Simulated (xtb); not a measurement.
## Geometry relaxation, with input and output: CH3CuS (part 1 of 3)

- system: CH3CuS
- method: GFN1-xTB (xtb 6.7.1)

The geometry comes from this level: PBE0-D4/def2-TZVP.

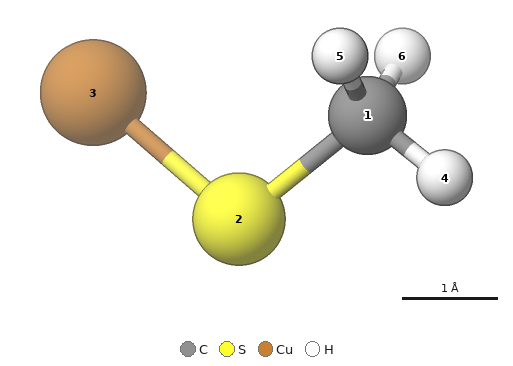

Figure 1. The input geometry (ball-and-stick view, seen at a tilt; atoms are numbered from 1 in the order of the input). Sticks mark near contacts. Bond lengths as drawn: Cu–S 2.12 Å, C–H 1.09 Å and C–S 1.82 Å.

**Input file (start.xyz)**
```
6

C     -0.36100     0.34940    -0.31940
S      0.13170    -1.35540     0.08140
Cu     1.72700    -1.12670     1.45680
H     -1.18410     0.27140    -1.03250
H      0.44680     0.90880    -0.78990
H     -0.71830     0.88850     0.55730
```

Hardware: 1 thread of Arm Neoverse V2, 128 GiB of memory available, shared host.

Launched with:
```bash
xtb --gfn 1 --ohess vtight -c 0 -- start.xyz > xtb.out 2> xtb.err
```

**The program's output**
```
* xtb version 6.7.1
   ID    Z sym.   atoms
    1    6 C      1
    2   16 S      2
    3   29 Cu     3
    4    1 H      4-6

           -------------------------------------------------
          |                Calculation Setup                |
           -------------------------------------------------

          program call               : xtb --gfn 1 --ohess vtight -c 0 -- start.xyz
          coordinate file            : start.xyz
          omp threads                :                     1

           -------------------------------------------------
          |                 G F N 1 - x T B                 |
           -------------------------------------------------

      * Hamiltonian:
        H0-scaling (s, p, d)           1.850000    2.250000    2.000000
        zeta-weighting                 0.000000
      * Dispersion:
        s8                             2.400000
        a1                             0.630000
        a2                             5.000000
        s9                             0.000000
      * Repulsion:
        kExp                           1.500000
        rExp                           1.000000
      * Coulomb:
        alpha                          2.000000
        third order                    atomic
        anisotropic                    false
      * Halogen bond correction:
        rad-scale                      1.300000
        damping                        0.440000

          ...................................................
          :                      SETUP                      :
          :.................................................:
          :  # basis functions                  30          :
          :  # atomic orbitals                  28          :
          :  # shells                           14          :
          :  # electrons                        24          :
          :  # halogen bonds                     0          :
          :  max. iterations                   250          :
          :  Hamiltonian                  GFN1-xTB          :
          :  restarted?                      false          :
          :  GBSA solvation                  false          :
          :  PC potential                    false          :
          :  electronic temp.          300.0000000     K    :
          :  accuracy                    1.0000000          :
          :  -> integral cutoff          0.2500000E+02      :
          :  -> integral neglect         0.1000000E-07      :
          :  -> SCF convergence          0.1000000E-05 Eh   :
          :  -> wf. convergence          0.2000000E-04 e    :
          :  Broyden damping             0.4000000          :
          :  net charge                          0          :
          :  unpaired electrons                  0          :
          ...................................................

 iter      E             dE          RMSdq      gap      omega  full diag
   1    -11.9449205 -0.119449E+02  0.927E+00    2.39       0.0  T
   2    -11.9628934 -0.179728E-01  0.611E+00    3.19       1.0  T
   3    -11.9544291  0.846430E-02  0.151E+00    2.53       1.0  T
   4    -11.9655570 -0.111279E-01  0.189E-01    2.95       1.0  T
   5    -11.9656200 -0.629761E-04  0.205E-02    2.94       2.0  T
   6    -11.9656224 -0.241168E-05  0.127E-02    2.95       3.2  T
   7    -11.9656228 -0.461011E-06  0.418E-04    2.95      97.8  T
   8    -11.9656228 -0.323693E-09  0.165E-04    2.95     247.2  T
   9    -11.9656228 -0.419078E-10  0.815E-05    2.95     501.2  T

   *** convergence criteria satisfied after 9 iterations ***

         #    Occupation            Energy/Eh            Energy/eV
      -------------------------------------------------------------
         1        2.0000           -0.8338961             -22.6915
       ...           ...                  ...                  ...
         6        2.0000           -0.4391916             -11.9510
         7        2.0000           -0.4311857             -11.7332
         8        2.0000           -0.4275540             -11.6343
         9        2.0000           -0.4275537             -11.6343
        10        2.0000           -0.4261642             -11.5965
        11        2.0000           -0.4009831             -10.9113
        12        2.0000           -0.3875347             -10.5454 (HOMO)
        13                         -0.2792278              -7.5982 (LUMO)
        14                         -0.2076059              -5.6492
        15                         -0.1467488              -3.9932
        16                         -0.1136804              -3.0934
        17                         -0.0949371              -2.5834
       ...                                ...                  ...
        28                          0.4519720              12.2988
      -------------------------------------------------------------
                  HL-Gap            0.1083069 Eh            2.9472 eV
             Fermi-level           -0.3333812 Eh           -9.0718 eV

 SCC (total)                   0 d,  0 h,  0 min,  0.004 sec
 SCC setup                      ...        0 min,  0.000 sec (  1.383%)
 Dispersion                     ...        0 min,  0.000 sec (  0.616%)
 classical contributions        ...        0 min,  0.000 sec (  0.113%)
 integral evaluation            ...        0 min,  0.001 sec ( 25.005%)
 iterations                     ...        0 min,  0.001 sec ( 34.451%)
 molecular gradient             ...        0 min,  0.001 sec ( 35.657%)
 printout                       ...        0 min,  0.000 sec (  2.504%)

         :::::::::::::::::::::::::::::::::::::::::::::::::::::
         ::                     SUMMARY                     ::
         :::::::::::::::::::::::::::::::::::::::::::::::::::::
         :: total energy             -11.903249547832 Eh    ::
         :: gradient norm              0.009188323628 Eh/a0 ::
         :: HOMO-LUMO gap              2.947180981561 eV    ::
         ::.................................................::
         :: SCC energy               -11.965622824667 Eh    ::
         :: -> electrostatic           0.009277339399 Eh    ::
         :: repulsion energy           0.064083853013 Eh    ::
         :: dispersion energy         -0.001710576178 Eh    ::
         :: halogen bond corr.         0.000000000000 Eh    ::
         :: add. restraining           0.000000000000 Eh    ::
         :: total charge               0.000000000000 e     ::
         :::::::::::::::::::::::::::::::::::::::::::::::::::::

      -----------------------------------------------------------
     |                   =====================                   |
     |                        A N C O P T                        |
     |                   =====================                   |
     |               Approximate Normal Coordinate               |
     |                Rational Function Optimizer                |
      -----------------------------------------------------------

          ...................................................
          :                      SETUP                      :
          :.................................................:
          :   optimization level         verytight          :
          :   max. optcycles                   200          :
          :   ANC micro-cycles                  20          :
          :   degrees of freedom                12          :
          :.................................................:
          :   RF solver                   davidson          :
          :   write xtbopt.log                true          :
          :   linear?                        false          :
          :   energy convergence         0.1000000E-06 Eh   :
          :   grad. convergence          0.2000000E-03 Eh/α :
          :   maximum RF displ.          1.0000000          :
          :   Hlow (freq-cutoff)         0.1000000E-01      :
          :   Hmax (freq-cutoff)         5.0000000          :
          :   S6 in model hess.         20.0000000          :
          ...................................................

generating ANC from exact Hessian ...
Using Lindh-Hessian (1995)
 Shifting diagonal of input Hessian by    7.4600398865844169E-003
 Lowest  eigenvalues of input Hessian
    0.000000    0.000000    0.000000    0.000000    0.000000    0.000000
    0.010000    0.013400    0.059653    0.070037    0.123764    0.124038
    0.129094    0.245297    0.414381    1.024571    1.089643    1.093684
 Highest eigenvalues
    0.129094    0.245297    0.414381    1.024571    1.089643    1.093684

........................................................................
.............................. CYCLE    1 ..............................
........................................................................

 iter      E             dE          RMSdq      gap      omega  full diag
   1    -11.9656228 -0.119656E+02  0.142E-06    2.95       0.0  T
   2    -11.9656228  0.000000E+00  0.190E-07    2.95  100000.0  T
   3    -11.9656228 -0.124345E-13  0.916E-08    2.95  100000.0  T
     SCC iter.                  ...        0 min,  0.000 sec
     gradient                   ...        0 min,  0.001 sec
 * total energy  :   -11.9032495 Eh     change       -0.2046541E-10 Eh
   gradient norm :     0.0091881 Eh/α   predicted     0.0000000E+00 (-100.00%)
   displ. norm   :     0.2173642 α      lambda       -0.8504559E-03
   maximum displ.:     0.2157402 α      in ANC's #2, #8, #5, ...

........................................................................
.............................. CYCLE    2 ..............................
........................................................................

 iter      E             dE          RMSdq      gap      omega  full diag
   1    -11.9671031 -0.119671E+02  0.559E-02    2.96       0.0  T
   2    -11.9671064 -0.329603E-05  0.311E-02    2.97       1.3  T
   3    -11.9671065 -0.901414E-07  0.933E-03    2.97       4.4  T
   4    -11.9671065 -0.920642E-08  0.164E-03    2.97      24.8  T
   5    -11.9671065 -0.443047E-08  0.613E-04    2.97      66.6  T
   6    -11.9671066 -0.720195E-09  0.787E-06    2.97    5185.0  T
   7    -11.9671066 -0.136779E-12  0.120E-06    2.97   34024.5  T
     SCC iter.                  ...        0 min,  0.001 sec
     gradient                   ...        0 min,  0.001 sec
 * total energy  :   -11.9037560 Eh     change       -0.5064911E-03 Eh
   gradient norm :     0.0020459 Eh/α   predicted    -0.4453184E-03 ( -12.08%)
   displ. norm   :     0.0695173 α      lambda       -0.7163954E-04
   maximum displ.:     0.0666380 α      in ANC's #2, #3, #7, ...

........................................................................
.............................. CYCLE    3 ..............................
........................................................................

 iter      E             dE          RMSdq      gap      omega  full diag
   1    -11.9674493 -0.119674E+02  0.165E-02    2.97       0.0  T
   2    -11.9674496 -0.377403E-06  0.862E-03    2.97       4.7  T
   3    -11.9674496 -0.109927E-07  0.352E-03    2.97      11.6  T
   4    -11.9674496 -0.121143E-08  0.470E-04    2.97      86.8  T
   5    -11.9674496 -0.112509E-08  0.247E-04    2.97     165.2  T
   6    -11.9674496 -0.980549E-10  0.321E-06    2.97   12715.3  T
   7    -11.9674496 -0.355271E-13  0.146E-07    2.97  100000.0  T
     SCC iter.                  ...        0 min,  0.001 sec
     gradient                   ...        0 min,  0.002 sec
 * total energy  :   -11.9037954 Eh     change       -0.3933015E-04 Eh
   gradient norm :     0.0008061 Eh/α   predicted    -0.3599115E-04 (  -8.49%)
   displ. norm   :     0.0102070 α      lambda       -0.2244518E-05
   maximum displ.:     0.0083094 α      in ANC's #2, #3, #8, ...

........................................................................
.............................. CYCLE    4 ..............................
........................................................................

 iter      E             dE          RMSdq      gap      omega  full diag
   1    -11.9677905 -0.119678E+02  0.492E-03    2.98       0.0  T
   2    -11.9677906 -0.673642E-07  0.306E-03    2.98      13.3  T
   3    -11.9677906 -0.504087E-08  0.160E-03    2.98      25.5  T
   4    -11.9677906 -0.474870E-09  0.325E-04    2.98     125.5  T
   5    -11.9677906 -0.111314E-09  0.777E-05    2.98     525.5  T
   6    -11.9677906 -0.931522E-11  0.125E-06    2.98   32615.3  T
     SCC iter.                  ...        0 min,  0.001 sec
     gradient                   ...        0 min,  0.001 sec
 * total energy  :   -11.9037964 Eh     change       -0.1019785E-05 Eh
   gradient norm :     0.0004109 Eh/α   predicted    -0.1121680E-05 (   9.99%)
   displ. norm   :     0.0022037 α      lambda       -0.4072724E-06
   maximum displ.:     0.0016401 α      in ANC's #3, #8, #2, ...

........................................................................
.............................. CYCLE    5 ..............................
........................................................................

 iter      E             dE          RMSdq      gap      omega  full diag
   1    -11.9676999 -0.119677E+02  0.248E-03    2.98       0.0  T
   2    -11.9676999 -0.197733E-07  0.118E-03    2.97      34.6  T
   3    -11.9676999 -0.246191E-08  0.610E-04    2.97      67.0  T
   4    -11.9676999 -0.741185E-10  0.813E-05    2.97     502.3  T
   5    -11.9676999 -0.620837E-11  0.324E-05    2.97    1260.9  T
     SCC iter.                  ...        0 min,  0.000 sec
     gradient                   ...        0 min,  0.001 sec
 * total energy  :   -11.9037966 Eh     change       -0.2544628E-06 Eh
   gradient norm :     0.0001400 Eh/α   predicted    -0.2036931E-06 ( -19.95%)
   displ. norm   :     0.0020760 α      lambda       -0.5525859E-07
   maximum displ.:     0.0020180 α      in ANC's #2, #9, #1, ...

........................................................................
.............................. CYCLE    6 ..............................
........................................................................

 iter      E             dE          RMSdq      gap      omega  full diag
   1    -11.9676827 -0.119677E+02  0.889E-04    2.98       0.0  T
   2    -11.9676827 -0.252360E-08  0.300E-04    2.98     136.0  T
   3    -11.9676827 -0.355080E-09  0.155E-04    2.98     262.9  T
   4    -11.9676827 -0.580691E-11  0.144E-05    2.98    2830.9  T
     SCC iter.                  ...        0 min,  0.000 sec
     gradient                   ...        0 min,  0.001 sec
 * total energy  :   -11.9037967 Eh     change       -0.2505885E-07 Eh
   gradient norm :     0.0000390 Eh/α   predicted    -0.2809555E-07 (  12.12%)
   displ. norm   :     0.0010346 α      lambda       -0.1004511E-07
   maximum displ.:     0.0010014 α      in ANC's #2, #1, #3, ...

   *** GEOMETRY OPTIMIZATION CONVERGED AFTER 6 ITERATIONS ***

------------------------------------------------------------------------
 total energy gain   :        -0.0005471 Eh       -0.3433 kcal/mol
 total RMSD          :         0.1187917 a0        0.0629 Å
 total power (kW/mol):        -0.2394108 (step)  -81.5179 (real)
------------------------------------------------------------------------

 ANCopt (total)                0 d,  0 h,  0 min,  0.018 sec
 optimizer setup                ...        0 min,  0.000 sec (  0.246%)
 model hessian                  ...        0 min,  0.000 sec (  0.495%)
 ANC generation                 ...        0 min,  0.000 sec (  0.248%)
 coordinate transformation      ...        0 min,  0.000 sec (  0.130%)
 single point calculation       ...        0 min,  0.017 sec ( 95.957%)
 optimization log               ...        0 min,  0.000 sec (  1.035%)
 hessian update                 ...        0 min,  0.000 sec (  0.089%)
 rational function              ...        0 min,  0.000 sec (  1.114%)

================
 final structure:
================
6
 xtb: 6.7.1 (unknown-commit)
C           -0.37371093435614        0.37192400628163       -0.33009716515330
S            0.17055247760102       -1.30967429646086        0.11504300233678
Cu           1.76164060317243       -1.22801616145133        1.48563483780848
H           -1.19011250107073        0.23856801353342       -1.03781728369574
H            0.41823511988036        0.94187414719922       -0.81213567865660
H           -0.74450476522694        0.92132429089791        0.53307228736039

 Bond Distances (Angstroems)
 ---------------------------
C1-S2=1.8227         C1-H4=1.0887         C1-H5=1.0883         C1-H6=1.0883         S2-C1=1.8227         S2-Cu3=2.1016
Cu3-S2=2.1016        H4-C1=1.0887         H5-C1=1.0883         H6-C1=1.0883
 C  H  Rav=1.0884 sigma=0.0002  Rmin=1.0883  Rmax=1.0887     3
 S  C  Rav=1.8227 sigma=0.0000  Rmin=1.8227  Rmax=1.8227     1
 Cu S  Rav=2.1016 sigma=0.0000  Rmin=2.1016  Rmax=2.1016     1

 selected bond angles (degree)
 --------------------
H4-C1-S2=105.65                H5-C1-S2=111.97                H5-C1-H4=108.78                H6-C1-S2=111.95
H6-C1-H4=108.78                H6-C1-H5=109.56                Cu3-S2-C1=110.46

 selected dihedral angles (degree)
```

Time and hardware: the xtb run behind this (6 atoms in its input) took 0.14 s (wall time) on one thread of Arm Neoverse V2. The machine was shared, so the time is rough.
